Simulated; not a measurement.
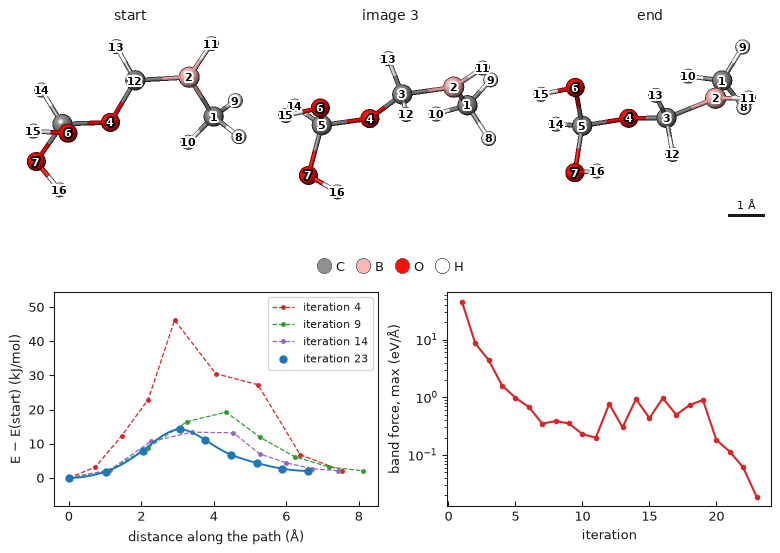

NEB run on C$_{3}$H$_{9}$BO$_{3}$. Images are numbered from 0 (start) to 8 (end). The plot follows the band through its iterations. A ball-and-stick model, seen at a tilt.

These are results of RKS PBE0/STO-3G, not measurements. Set-up: 7 movable images; climbing image; force threshold 0.03 eV/Å; iteration limit 41; starting path through a guess of the saddle point.

Question: Did the band converge, and can the barrier be trusted?

Answer: The run is converged, with reservations. The band converged in 23 iterations. The largest component of the band force went from 46 to 0.019 eV/Å. The climbing image converged on the top of the path. Its curvatures weren't checked. The first iteration put the highest image at 2214.3 kJ/mol. Forward barrier 14.2 kJ/mol, backward barrier 12.1 kJ/mol, with image 3 at the top; the reaction energy is +2.1 kJ/mol.

Limits of the set-up: STO-3G is a minimal basis, so the numbers are rough.

Timing: the PBE0/STO-3G path search behind this (16 atoms in its input) needed 23 min of wall time on one thread (processor not recorded). Command: `dft run input.yaml --threads 1 --pin off --max-ram 2048MiB --backend cpu --events-out ev --progress --plain --runs-dir out`. The program was a development build.
